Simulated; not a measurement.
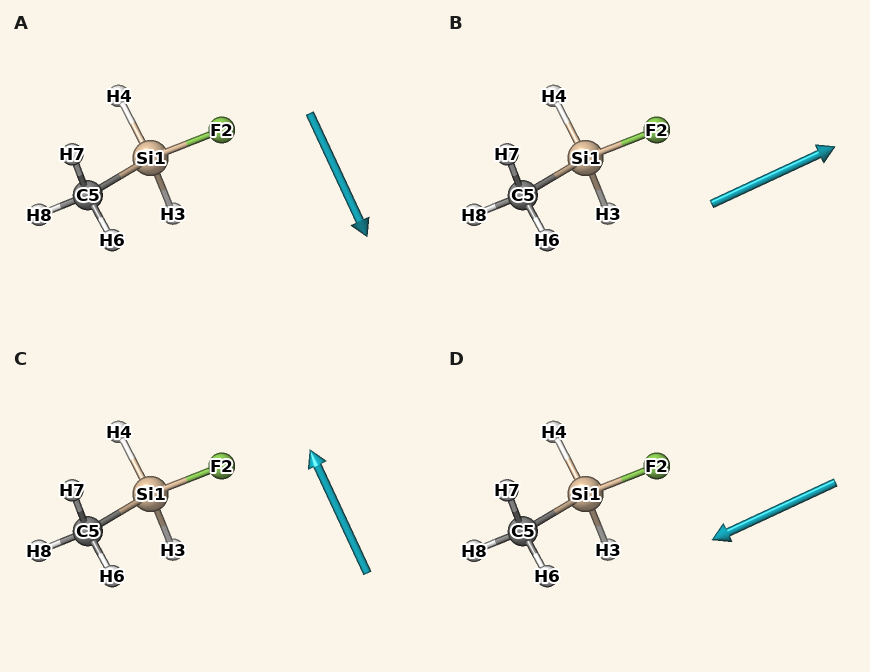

The same molecule four times, each with an arrow. Computed geometry: PBE0-D4/def2-TZVP optimisation. Level of theory: RKS PBE0-D4/def2-TZVP.

### Which arrow points along the dipole moment, from the negative to the positive end?

D. The dipole moment is 1.74 D; it points from the side of F2 to the side of H8 (the outermost atoms at the two ends).

Time and hardware: the PBE0-D4/def2-TZVP vibrational analysis behind this (8 atoms in its input) took 25 s on 4 threads of Arm Neoverse V2. The host was shared with other jobs. The program was a development build.
